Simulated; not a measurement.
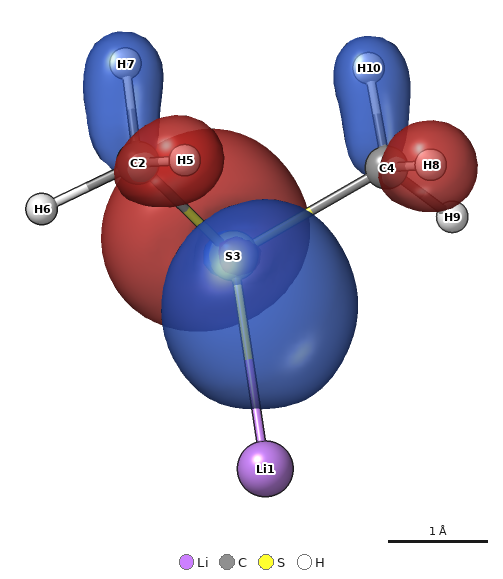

Figure 1: C₂H₆LiS (charge +1). One frontier orbital at ±0.15 Å⁻³ᐟ² (red and blue are the two phases), seen at an oblique angle.

Geometry: PBE0-D4/def2-TZVP.

Level of theory: RKS PBE0-D4/def2-TZVPPD.

```yaml
atoms:
  - { symbol: Li, position_ang: [0.0994, 0.1521, -2.8010] }
  - { symbol: C, position_ang: [1.3868, -0.0746, 0.3370] }
  - { symbol: S, position_ang: [-0.0070, -0.6853, -0.6276] }
  - { symbol: C, position_ang: [-1.4076, 0.0390, 0.2439] }
  - { symbol: H, position_ang: [1.4152, 1.0140, 0.3604] }
  - { symbol: H, position_ang: [2.2978, -0.4644, -0.1171] }
  - { symbol: H, position_ang: [1.3055, -0.4708, 1.3488] }
  - { symbol: H, position_ang: [-1.3484, 1.1263, 0.2695] }
  - { symbol: H, position_ang: [-2.3150, -0.2758, -0.2713] }
  - { symbol: H, position_ang: [-1.4268, -0.3607, 1.2575] }
```

Which orbital is it: HOMO or LUMO?

The HOMO, at −11.71 eV. It lies mainly on S3 (about 70 %), C2 (about 5 %) and C4 (about 5 %); largely a lone pair of S3.

The PBE0-D4/def2-TZVPPD run behind this (10 atoms in its input) took 1.9 s of wall time on 4 threads of Intel Xeon Platinum 8559C. The command was `dft run in.yaml --threads 4 --pin off --events-out ev --progress --plain --max-ram 9574MiB`. The host was shared with other jobs. The program was a development build.
